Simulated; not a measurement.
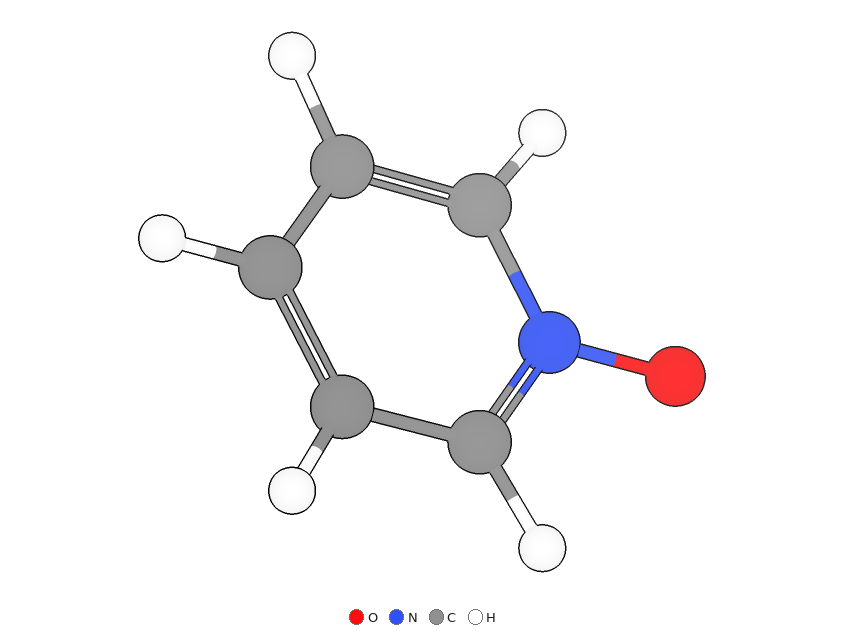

The structure as it stands in the input.

Input file:

```yaml
crystal:
  periodic: [false, false, false]
  atoms:
    - {symbol: O, position_ang: [-0.235210, -2.598779, 0.129561]}
    - {symbol: N, position_ang: [-0.121868, -1.345851, 0.067097]}
    - {symbol: C, position_ang: [-0.053413, -0.593726, 1.200282]}
    - {symbol: C, position_ang: [0.070408, 0.774348, 1.148275]}
    - {symbol: C, position_ang: [0.129553, 1.430863, -0.071334]}
    - {symbol: C, position_ang: [0.059025, 0.657328, -1.219647]}
    - {symbol: C, position_ang: [-0.064618, -0.709151, -1.135326]}
    - {symbol: H, position_ang: [-0.105556, -1.173862, 2.109804]}
    - {symbol: H, position_ang: [0.120175, 1.319961, 2.082454]}
    - {symbol: H, position_ang: [0.227006, 2.506848, -0.124976]}
    - {symbol: H, position_ang: [0.099661, 1.108144, -2.203503]}
    - {symbol: H, position_ang: [-0.125161, -1.376114, -1.982676]}
basis:
  gaussian: {orbitals: "6-31G*"}
hamiltonian: {xc: {name: r2SCAN}, dispersion: d3bj}
md: {timestep: 1 fs, n_steps: 20, ensemble: nve, temperature: 1000, initial_velocities: maxwell_boltzmann, seed: 106}
```

Command:

```sh
dft run in.yaml --threads 4 --pin off --events-out ev --progress --plain --max-ram 10444MiB
```

Output (its end):

```
mean field -8795.93476764 eV, -323.2446406120 hartree, gradient 1.0e-5 eV, S^2 0.000000; 1 other end points of the search recorded, 0 dependent functions left out
the calculation of the forces begins
reference -8795.93477408 eV, -323.2446408485 hartree; 25, 25 occupied and 90, 90 virtual orbitals, 1346 factors
md step    20: t =    20.00 fs  T =   531.0 K  F+E_penalty+E_count = -8796.01886292 eV  E_kin = 0.686400 eV  conserved = -8795.33246295 eV  (55 SCF iters, 3 dispersion substeps)
Total energy: -8796.01886936 eV, -323.2477312933 hartree
Atom 0 at    -0.275543    -2.619373     0.201793 Å, force    -0.013280    -1.047612    -0.715338 eV/Å
Atom 1 at    -0.096465    -1.395460     0.048413 Å, force    -0.078373     2.560746    -1.389461 eV/Å
Atom 2 at    -0.009281    -0.600144     1.148231 Å, force     0.156821     1.563896     1.303394 eV/Å
Atom 3 at     0.079400     0.824669     1.233612 Å, force    -0.688166    -1.421346    -1.570481 eV/Å
Atom 4 at     0.090770     1.459415    -0.038639 Å, force     0.363795    -1.049175    -0.205322 eV/Å
Atom 5 at     0.103154     0.652332    -1.245101 Å, force    -0.633836     1.460196     0.968901 eV/Å
Atom 6 at    -0.064346    -0.693922    -1.245020 Å, force     0.133189    -1.833664     2.478534 eV/Å
Atom 7 at    -0.092392    -1.145669     2.068212 Å, force     0.016007    -0.546690     0.260030 eV/Å
Atom 8 at    -0.033620     1.230860     2.286847 Å, force     0.382811    -0.006208    -1.663016 eV/Å
Atom 9 at     0.083235     2.514643    -0.230402 Å, force     0.103565     0.619890     0.416882 eV/Å
Atom 10 at     0.067263     1.159894    -2.219067 Å, force     0.142583    -0.084871     0.365243 eV/Å
Atom 11 at    -0.221130    -1.343808    -2.087148 Å, force     0.114884    -0.215163    -0.249365 eV/Å
Dipole moment:     0.019164     0.718389    -0.086460 e Å
```

Self-consistency was reached.

The calculation behind this (12 atoms in its input) took 46 s of wall time on 4 threads of Intel Xeon. The host was shared, so the time is rough. The program was a development build.
